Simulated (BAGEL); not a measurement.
# GeSiH6 (SMILES [SiH3][GeH3]): PBE0/cc-pVDZ (density fitting with qzvpp-jkfit)

What is the energy change on altering one bond length of GeSiH6 at PBE0/cc-pVDZ (density fitting with qzvpp-jkfit)? 

The results are computed with BAGEL 1.2.2.

2 further runs of the same task are left out: 2 set aside as unsound or not needed.

## (1) The molecule

GeSiH6: 8 atoms, total charge 0, spin state singlet. As SMILES, `[SiH3][GeH3]`. The shape is that of a PBE0-D4/def2-TZVP optimisation.

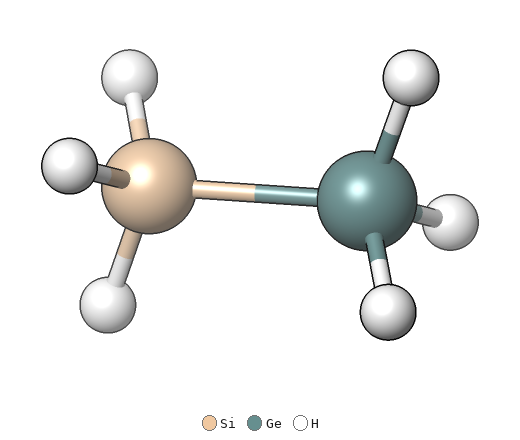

Viewed from a chosen angle; silicon light orange, germanium teal, hydrogen white.

## (2) A single-point energy at PBE0/cc-pVDZ (density fitting with qzvpp-jkfit)

The input, input.json:

```json
{ "bagel": [

{
  "title": "molecule",
  "basis": "cc-pvdz.json",
  "df_basis": "qzvpp-jkfit",
  "angstrom": true,
  "geometry": [
    { "atom": "Si", "xyz": [   -0.516700,    0.386500,   -1.010200 ] },
    { "atom": "Ge", "xyz": [    0.529700,   -0.393800,    0.977400 ] },
    { "atom": "H", "xyz": [   -1.894900,    0.857200,   -0.710900 ] },
    { "atom": "H", "xyz": [   -0.590800,   -0.708400,   -2.013300 ] },
    { "atom": "H", "xyz": [    0.260800,    1.514500,   -1.587400 ] },
    { "atom": "H", "xyz": [    0.619100,    0.733600,    2.019400 ] },
    { "atom": "H", "xyz": [    1.954300,   -0.890500,    0.679100 ] },
    { "atom": "H", "xyz": [   -0.269300,   -1.556200,    1.590100 ] }
  ]
},
{ "title": "ks", "xc_func": "pbe0" },
{ "title": "print", "file": "orbitals.molden", "orbitals": true }

]}
```

The basis set cc-pVDZ is read from a file made from the Basis Set Exchange's data (not shown).

The run is started by

```console
BAGEL_NUM_THREADS=1 BAGEL input.json > input.out
```

The program printed:

```text
* using 1 threads per process

  ===============================================================
  ===============================================================

  *** Geometry ***

  { "atom" : "Si", "xyz" : [     -0.976421,      0.730379,     -1.909001 ] },
  { "atom" : "Ge", "xyz" : [      1.000988,     -0.744174,      1.847018 ] },
  { "atom" : "H", "xyz" : [     -3.580842,      1.619873,     -1.343406 ] },
  { "atom" : "H", "xyz" : [     -1.116450,     -1.338682,     -3.804586 ] },
  { "atom" : "H", "xyz" : [      0.492841,      2.861990,     -2.999751 ] },
  { "atom" : "H", "xyz" : [      1.169929,      1.386303,      3.816113 ] },
  { "atom" : "H", "xyz" : [      3.693092,     -1.682801,      1.283313 ] },
  { "atom" : "H", "xyz" : [     -0.508903,     -2.940792,      3.004854 ] },

  Number of auxiliary basis functions:      502

  Since a DF basis is specified, we compute 2- and 3-index integrals:
    o Being stored without compression. Storage requirement is 0.023 GB

  Number of basis functions:       75
  Number of electrons      :       52

    * METHOD: MOLECULE                             0.20

  *** Kohn-Sham DFT ***

    * Removing 12230 points whose weight is below 1.00e-10
    * Grid points: 107018

  === Nuclear Repulsion ===
   172.8483541944

       - DIIS with orbital gradients will be used.

  === KS iteration (pbe0 / cc-pvdz.json) ===
      0      -2351.27855972          0.06630928           0.30
      1      -2252.31632461          0.18756050           0.27
      2      -2279.39208580          0.12479596           0.27
      3      -2353.12350908          0.07098104           0.27
      4      -2355.95742543          0.07309798           0.27
      5      -2369.24703600          0.02441595           0.27
      6      -2369.04495822          0.03231671           0.27
      7      -2369.51668637          0.01538713           0.27
      8      -2369.52062586          0.01415281           0.27
      9      -2369.65519149          0.00234781           0.27
     10      -2369.65991257          0.00041240           0.27
     11      -2369.66005054          0.00009155           0.27
     12      -2369.66005589          0.00001312           0.27
     13      -2369.66005598          0.00000355           0.27
     14      -2369.66005598          0.00000185           0.27
     15      -2369.66005598          0.00000017           0.28
     16      -2369.66005598          0.00000002           0.27
     17      -2369.66005598          0.00000000           0.27
    * SCF iteration converged.

    * Permanent dipole moment:
           (    0.014302,    -0.010338,     0.027017) a.u.

    * METHOD: KS                                   5.42

    * METHOD: PRINT                                0.01

  ===============================================================
```

It took 6 s on 1 thread of Arm Neoverse V2, shared host; peak memory 0.41 GiB.

## (3) The distorted shape

The input, input.json:

```json
{ "bagel" : [

{
  "title" : "molecule",
  "basis" : "cc-pvdz.json",
  "df_basis" : "qzvpp-jkfit",
  "angstrom" : true,
  "geometry" : [
    { "atom" : "Si", "xyz" : [      -0.905431,      -0.177473,      -0.721614 ] },
    { "atom" : "Ge", "xyz" : [       0.140969,      -0.957773,       1.265986 ] },
    { "atom" : "H", "xyz" : [      -2.283631,       0.293227,      -0.422314 ] },
    { "atom" : "H", "xyz" : [      -0.979531,      -1.272373,      -1.724714 ] },
    { "atom" : "H", "xyz" : [       0.260800,       1.514500,      -1.587400 ] },
    { "atom" : "H", "xyz" : [       0.230369,       0.169627,       2.307986 ] },
    { "atom" : "H", "xyz" : [       1.565569,      -1.454473,       0.967686 ] },
    { "atom" : "H", "xyz" : [      -0.658031,      -2.120173,       1.878686 ] }
  ]
},

{ "title" : "ks", "xc_func" : "pbe0" },

{ "title" : "print", "file" : "orbitals.molden", "orbitals" : true }

]}
```

The basis set cc-pVDZ is read from a file made from the Basis Set Exchange's data (not shown).

The run is started by

```console
BAGEL_NUM_THREADS=1 BAGEL input.json > input.out
```

The program printed:

```text
* using 1 threads per process

  ===============================================================
  ===============================================================

  *** Geometry ***

  { "atom" : "Si", "xyz" : [     -1.711017,     -0.335375,     -1.363653 ] },
  { "atom" : "Ge", "xyz" : [      0.266393,     -1.809929,      2.392367 ] },
  { "atom" : "H", "xyz" : [     -4.315437,      0.554119,     -0.798058 ] },
  { "atom" : "H", "xyz" : [     -1.851045,     -2.404436,     -3.259237 ] },
  { "atom" : "H", "xyz" : [      0.492841,      2.861990,     -2.999751 ] },
  { "atom" : "H", "xyz" : [      0.435334,      0.320549,      4.361461 ] },
  { "atom" : "H", "xyz" : [      2.958497,     -2.748556,      1.828662 ] },
  { "atom" : "H", "xyz" : [     -1.243498,     -4.006546,      3.550202 ] },

  Number of auxiliary basis functions:      502

  Since a DF basis is specified, we compute 2- and 3-index integrals:
    o Being stored without compression. Storage requirement is 0.023 GB

  Number of basis functions:       75
  Number of electrons      :       52

    * METHOD: MOLECULE                             0.21

  *** Kohn-Sham DFT ***

    * Removing 11734 points whose weight is below 1.00e-10
    * Grid points: 107514

  === Nuclear Repulsion ===
   170.2569022182

       - DIIS with orbital gradients will be used.

  === KS iteration (pbe0 / cc-pvdz.json) ===
      0      -2351.60071159          0.06412301           0.30
      1      -2252.45295244          0.18837148           0.27
      2      -2280.48355088          0.12132400           0.27
      3      -2352.08189808          0.06623137           0.27
      4      -2356.41015821          0.07272157           0.27
      5      -2368.45933308          0.03919141           0.28
      6      -2365.36738906          0.07126612           0.28
      7      -2369.22044960          0.02278299           0.28
      8      -2369.23440458          0.02240189           0.28
      9      -2369.55534125          0.00657577           0.28
     10      -2369.57631743          0.00454155           0.28
     11      -2369.58961679          0.00037638           0.28
     12      -2369.58972217          0.00010157           0.28
     13      -2369.58972848          0.00002327           0.28
     14      -2369.58972897          0.00000411           0.28
     15      -2369.58972899          0.00000110           0.27
     16      -2369.58972899          0.00000040           0.27
     17      -2369.58972899          0.00000017           0.28
     18      -2369.58972899          0.00000003           0.28
     19      -2369.58972899          0.00000001           0.28
     20      -2369.58972899          0.00000000           0.28
    * SCF iteration converged.

    * Permanent dipole moment:
           (    0.190893,     0.340398,    -0.217926) a.u.

    * METHOD: KS                                   6.29

    * METHOD: PRINT                                0.01

  ===============================================================
```

It took 6.9 s on 1 thread of Arm Neoverse V2, shared host; peak memory 0.42 GiB.

## (4) Results

Level: PBE0/cc-pVDZ (density fitting with qzvpp-jkfit).

| quantity | value |
| --- | --- |
| first shape: total energy | -2369.66006 Eh |
| first shape: dipole moment | 0.08 D |
| first shape: HOMO energy | -8.27 eV |
| first shape: LUMO energy | 0.69 eV |
| first shape: HOMO–LUMO gap | 8.95 eV |
| distorted shape: total energy | -2369.58973 Eh |
| distorted shape: dipole moment | 1.14 D |
| distorted shape: HOMO energy | -7.81 eV |
| distorted shape: LUMO energy | -1.63 eV |
| distorted shape: HOMO–LUMO gap | 6.18 eV |
| energy change with the Si1–H5 bond stretched from 1.487 to 2.230 Å | 1.914 eV |

What this shows: With the Si1–H5 bond stretched from 1.487 to 2.230 Å the energy rises by 1.91 eV (185 kJ/mol). The first shape isn't relaxed at this level, so the change isn't measured from a minimum.
